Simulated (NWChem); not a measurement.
## AlO: energy and gradient calculation (part 1 of 2)

AlO (oxoaluminum), multiplicity 2, SMILES [O]=[Al], computed with MP2/6-311G**, UHF (NWChem 7.3.0).

The geometry comes from this level: PBE0-D4/def2-TZVP.

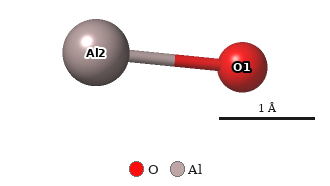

The structure (ball-and-stick view, seen at a tilt; atoms are numbered from 1 in the order of the input). Sticks mark near contacts. Bond lengths as drawn: Al–O 1.62 Å.

### Key numbers

```json
{"quantity": "outcome", "value": "converged"}
{"quantity": "total energy", "value": "−316.972642 hartree"}
{"quantity": "SCF energy", "value": "−316.754820 hartree"}
{"quantity": "correlation energy", "value": "−0.217823 hartree"}
{"quantity": "basis functions", "value": "44"}
{"quantity": "largest force", "value": "0.575 eV/Å"}
{"quantity": "⟨S²⟩", "value": "0.795"}
{"quantity": "SCF solution under orbital rotations", "value": "unstable"}
{"quantity": "hardware", "value": "1 thread of Intel Xeon @ 2.50GHz (Skylake/Cascade Lake), 12 GiB of memory available, shared host"}
{"quantity": "wall time", "value": "13 s"}
{"quantity": "peak memory", "value": "0.11 GiB"}
```

### Notes

Further notes kept with the run: mean-field state is internally unstable, a lower solution exists.

### The input
```
start alo
title "AlO mp2"
memory total 2200 mb

geometry units angstroms noautosym nocenter noautoz
   O        0.000000       0.000000      -0.024920
   Al       0.000000       0.000000       1.594970
end

basis "ao basis" spherical bse
   * library 6-311G**
end

scf
   doublet
   uhf
   thresh 1e-08
   maxiter 80
end

mp2
   freeze core 6
   tight
end

task mp2 gradient
```

Command:
```bash
nwchem alo.nw > alo.out
```

### What the program printed
```
Northwest Computational Chemistry Package (NWChem) 7.3.0
             --------------------------------------------------------

           Job information
           ---------------

    nwchem branch   = 7.3.0
    use scalapack   = T
    input           = alo.nw
    prefix          = alo.
    data base       = ./alo.db
    status          = startup
    nproc           =        1

           Memory information
           ------------------

    heap     =     72089598 doubles =      550.0 Mbytes
    stack    =     72089595 doubles =      550.0 Mbytes
    global   =    144179200 doubles =     1100.0 Mbytes (distinct from heap & stack)
    total    =    288358393 doubles =     2200.0 Mbytes
    verify   = yes
    hardfail = no

           Directory information
           ---------------------

  0 permanent = .
  0 scratch   = .

                                NWChem Input Module
                                -------------------

                                      AlO mp2
                                      -------

 Scaling coordinates for geometry "geometry" by  1.889725989
 (inverse scale =  0.529177249)

                             Geometry "geometry" -> ""
                             -------------------------

 Output coordinates in angstroms (scale by  1.889725989 to convert to a.u.)

  No.       Tag          Charge          X              Y              Z
 ---- ---------------- ---------- -------------- -------------- --------------
    1 O                    8.0000     0.00000000     0.00000000    -0.02492000
    2 Al                  13.0000     0.00000000     0.00000000     1.59497000

      Atomic Mass
      -----------

      O                 15.994910
      Al                26.981540

 Effective nuclear repulsion energy (a.u.)      33.9741796640

            Nuclear Dipole moment (a.u.)
            ----------------------------
        X                 Y               Z
 ---------------- ---------------- ----------------
     0.0000000000     0.0000000000    38.8059956070

            XYZ format geometry
            -------------------
     2
 geometry
 O                     0.00000000     0.00000000    -0.02492000
 Al                    0.00000000     0.00000000     1.59497000

 ==============================================================================
                                internuclear distances
 ------------------------------------------------------------------------------
       center one      |      center two      | atomic units |  angstroms
 ------------------------------------------------------------------------------
    2 Al               |   1 O                |     3.06115  |     1.61989
 ------------------------------------------------------------------------------
                         number of included internuclear distances:          1
 ==============================================================================

 Summary of "ao basis" -> "" (spherical)
 ------------------------------------------------------------------------------
       Tag                 Description            Shells   Functions and Types
 ---------------- ------------------------------  ------  ---------------------
 *                          6-311G**                  on all atoms

                      Basis "ao basis" -> "ao basis" (spherical)
                      -----
  [basis functions not shown]

 Summary of "ao basis" -> "ao basis" (spherical)
 ------------------------------------------------------------------------------
       Tag                 Description            Shells   Functions and Types
 ---------------- ------------------------------  ------  ---------------------
 O                          6-311G**                 8       18   4s3p1d
 Al                         6-311G**                12       26   6s5p1d

                                 NWChem SCF Module
                                 -----------------

                                      AlO mp2

  ao basis        = "ao basis"
  functions       =    44
  atoms           =     2
  alpha electrons =    11
  beta  electrons =    10
  charge          =   0.00
  wavefunction    = UHF
  input vectors   = atomic
  output vectors  = ./alo.movecs
  use symmetry    = F
  symmetry adapt  = F

 Summary of "ao basis" -> "ao basis" (spherical)
 ------------------------------------------------------------------------------
       Tag                 Description            Shells   Functions and Types
 ---------------- ------------------------------  ------  ---------------------
 O                          6-311G**                 8       18   4s3p1d
 Al                         6-311G**                12       26   6s5p1d

 Forming initial guess at       0.1s

      Superposition of Atomic Density Guess
      -------------------------------------

 Sum of atomic energies:        -316.65051408

      Non-variational initial energy
      ------------------------------

 Total energy =    -316.547893
 1-e energy   =    -507.155473
 2-e energy   =     156.633401
 HOMO         =      -0.261595
 LUMO         =       0.017543

 Starting SCF solution at       0.2s

 ----------------------------------------------
         Quadratically convergent UHF

 Convergence threshold     :          1.000E-08
 Maximum no. of iterations :           80
 Integral*density screening:          1.000E-10
 ----------------------------------------------

              iter       energy          gnorm     gmax       time
             ----- ------------------- --------- --------- --------
                 1     -316.5556785904  1.17D+00  2.81D-01      0.4
                 2     -316.7225150521  2.33D-01  8.05D-02      1.0
  ga_iter_lsolve: convergence stagnant ... aborting solve

 Disabled NR: increased maxiter to  90

                 3     -316.7426341983  1.26D-01  2.92D-02      1.6
                 4     -316.7450477781  7.07D-02  2.19D-02      1.8
                 5     -316.7467710514  5.33D-02  1.70D-02      2.0
                 6     -316.7495339162  9.66D-02  2.77D-02      2.3
                 7     -316.7517553121  6.04D-02  1.45D-02      2.5
                 8     -316.7533929467  7.16D-02  1.96D-02      2.7
                 9     -316.7543716758  3.92D-02  1.14D-02      2.8
                10     -316.7547013065  3.00D-02  7.34D-03      3.0
                11     -316.7547978431  1.07D-02  3.08D-03      3.2
                12     -316.7548161625  5.23D-03  1.23D-03      3.3
                13     -316.7548194223  1.57D-03  4.17D-04      3.4
                14     -316.7548196879  5.55D-04  2.34D-04      3.6
                15     -316.7548197393  3.85D-04  9.65D-05      3.7
                16     -316.7548197647  2.68D-04  6.73D-05      3.9
                17     -316.7548197813  2.16D-04  8.43D-05      4.1
                18     -316.7548197855  7.52D-05  2.24D-05      4.2
                19     -316.7548197865  4.18D-05  1.21D-05      4.4
                20     -316.7548197868  2.38D-05  5.73D-06      4.5
                21     -316.7548197869  1.01D-05  2.92D-06      4.7
                22     -316.7548197869  6.43D-06  1.71D-06      4.9
                23     -316.7548197869  5.80D-06  1.41D-06      5.1
                24     -316.7548197869  3.05D-06  8.14D-07      5.2
                25     -316.7548197869  1.07D-06  2.52D-07      5.4
                26     -316.7548197869  6.48D-07  1.55D-07      5.6
                27     -316.7548197869  3.75D-07  1.09D-07      5.8
                28     -316.7548197869  2.99D-07  6.90D-08      6.0
                29     -316.7548197869  1.60D-07  5.27D-08      6.2
                30     -316.7548197869  5.91D-08  1.72D-08      6.4
                31     -316.7548197869  2.63D-08  5.73D-09      6.6
                32     -316.7548197869  1.27D-08  3.50D-09      6.7
                33     -316.7548197869  8.16D-09  1.93D-09      6.9

       Final UHF  results
       ------------------

         Total SCF energy =   -316.754819786911
      One electron energy =   -508.416961083097
      Two electron energy =    157.687961632154
 Nuclear repulsion energy =     33.974179664032

                       Sz =      0.5000
                 Sz(Sz+1) =      0.7500
                      S^2 =      0.7946

        Time for solution =      6.7s

          Final alpha eigenvalues
          -----------------------

              1
    1  -58.4977
    2  -20.5700
    3   -4.9084
    4   -3.2265
    5   -3.2166
    6   -3.2166
    7   -1.3079
    8   -0.6593
    9   -0.5191
   10   -0.5191
   11   -0.3505
   12    0.0463
   13    0.0463
   14    0.1029
   15    0.2000
   16    0.2000
   17    0.2305
   18    0.3551
   19    0.6604
   20    0.6604
   21    0.7296

          Final beta eigenvalues
          ----------------------

              1
    1  -58.4970
    2  -20.5339
    3   -4.9086
    4   -3.2174
    5   -3.2174
    6   -3.2138
    7   -1.1637
    8   -0.4697
    9   -0.4697
   10   -0.3579
   11    0.0309
   12    0.0536
   13    0.0536
   14    0.1077
   15    0.2006
   16    0.2006
   17    0.2505
   18    0.3994
   19    0.6546
   20    0.6546
   21    0.7463

                    UHF Final Alpha Molecular Orbital Analysis
                    ------------------------------------------

 Vector    2  Occ=1.000000D+00  E=-2.056998D+01
              MO Center= -6.3D-18, -4.8D-18, -2.5D-02, r^2= 1.5D-02
   Bfn.  Coefficient  Atom+Function         Bfn.  Coefficient  Atom+Function
  ----- ------------  ---------------      ----- ------------  ---------------
     1      0.551077  1 O  s                  2      0.471696  1 O  s

 Vector    3  Occ=1.000000D+00  E=-4.908395D+00
              MO Center=  6.2D-17,  1.5D-16,  1.6D+00, r^2= 1.3D-01
   Bfn.  Coefficient  Atom+Function         Bfn.  Coefficient  Atom+Function
  ----- ------------  ---------------      ----- ------------  ---------------
    21      0.566057  2 Al s                 22      0.553315  2 Al s
    20     -0.298914  2 Al s

 Vector    4  Occ=1.000000D+00  E=-3.226533D+00
              MO Center=  5.6D-18, -3.9D-18,  1.6D+00, r^2= 1.3D-01
   Bfn.  Coefficient  Atom+Function         Bfn.  Coefficient  Atom+Function
  ----- ------------  ---------------      ----- ------------  ---------------
    30      0.682106  2 Al pz                27      0.429774  2 Al pz

 Vector    5  Occ=1.000000D+00  E=-3.216637D+00
              MO Center= -4.2D-17,  1.2D-17,  1.6D+00, r^2= 1.3D-01
   Bfn.  Coefficient  Atom+Function         Bfn.  Coefficient  Atom+Function
  ----- ------------  ---------------      ----- ------------  ---------------
    28      0.683562  2 Al px                25      0.428797  2 Al px

 Vector    6  Occ=1.000000D+00  E=-3.216637D+00
              MO Center= -1.2D-17, -1.0D-16,  1.6D+00, r^2= 1.3D-01
   Bfn.  Coefficient  Atom+Function         Bfn.  Coefficient  Atom+Function
  ----- ------------  ---------------      ----- ------------  ---------------
    29      0.683562  2 Al py                26      0.428797  2 Al py

 Vector    7  Occ=1.000000D+00  E=-1.307882D+00
              MO Center=  5.5D-17,  5.6D-17,  7.5D-02, r^2= 4.8D-01
   Bfn.  Coefficient  Atom+Function         Bfn.  Coefficient  Atom+Function
  ----- ------------  ---------------      ----- ------------  ---------------
     6      0.606017  1 O  s                 10      0.451081  1 O  s
     2     -0.206487  1 O  s

 Vector    8  Occ=1.000000D+00  E=-6.592958D-01
              MO Center=  1.2D-16,  1.2D-16,  5.8D-03, r^2= 7.0D-01
   Bfn.  Coefficient  Atom+Function         Bfn.  Coefficient  Atom+Function
  ----- ------------  ---------------      ----- ------------  ---------------
     9      0.447349  1 O  pz                13      0.321664  1 O  pz
     5      0.282023  1 O  pz                23      0.259410  2 Al s
    10     -0.166317  1 O  s

 Vector    9  Occ=1.000000D+00  E=-5.191238D-01
              MO Center=  4.1D-18,  1.2D-16,  5.3D-02, r^2= 7.3D-01
   Bfn.  Coefficient  Atom+Function         Bfn.  Coefficient  Atom+Function
  ----- ------------  ---------------      ----- ------------  ---------------
     8      0.431985  1 O  py                12      0.427711  1 O  py
     4      0.282174  1 O  py

 Vector   10  Occ=1.000000D+00  E=-5.191238D-01
              MO Center=  3.6D-17,  2.2D-17,  5.3D-02, r^2= 7.3D-01
   Bfn.  Coefficient  Atom+Function         Bfn.  Coefficient  Atom+Function
  ----- ------------  ---------------      ----- ------------  ---------------
     7      0.431985  1 O  px                11      0.427711  1 O  px
     3      0.282174  1 O  px

 Vector   11  Occ=1.000000D+00  E=-3.504830D-01
              MO Center= -9.0D-16,  1.0D-15,  2.2D+00, r^2= 2.1D+00
   Bfn.  Coefficient  Atom+Function         Bfn.  Coefficient  Atom+Function
  ----- ------------  ---------------      ----- ------------  ---------------
    24      0.549483  2 Al s                 23      0.468715  2 Al s
    36      0.281342  2 Al pz                22     -0.242363  2 Al s
    33      0.158065  2 Al pz

 Vector   12  Occ=0.000000D+00  E= 4.629486D-02
              MO Center=  1.5D-14, -4.7D-14,  1.7D+00, r^2= 7.0D+00
   Bfn.  Coefficient  Atom+Function         Bfn.  Coefficient  Atom+Function
  ----- ------------  ---------------      ----- ------------  ---------------
    38      0.822825  2 Al py                37     -0.222996  2 Al px
    12     -0.192193  1 O  py

 Vector   13  Occ=0.000000D+00  E= 4.629486D-02
              MO Center=  4.4D-15,  1.1D-15,  1.7D+00, r^2= 7.0D+00
   Bfn.  Coefficient  Atom+Function         Bfn.  Coefficient  Atom+Function
  ----- ------------  ---------------      ----- ------------  ---------------
    37      0.822825  2 Al px                38      0.222996  2 Al py
    11     -0.192193  1 O  px

 Vector   14  Occ=0.000000D+00  E= 1.029161D-01
              MO Center= -6.3D-16,  4.0D-15,  1.5D+00, r^2= 1.0D+01
   Bfn.  Coefficient  Atom+Function         Bfn.  Coefficient  Atom+Function
  ----- ------------  ---------------      ----- ------------  ---------------
    39      1.254730  2 Al pz                36     -0.345525  2 Al pz
    10      0.278323  1 O  s                 24     -0.272399  2 Al s

 Vector   15  Occ=0.000000D+00  E= 2.000031D-01
              MO Center=  1.6D-14, -4.6D-14,  1.6D+00, r^2= 7.6D+00
   Bfn.  Coefficient  Atom+Function         Bfn.  Coefficient  Atom+Function
  ----- ------------  ---------------      ----- ------------  ---------------
    35      1.392725  2 Al py                38     -1.176377  2 Al py
    34     -0.457067  2 Al px                37      0.386065  2 Al px
```
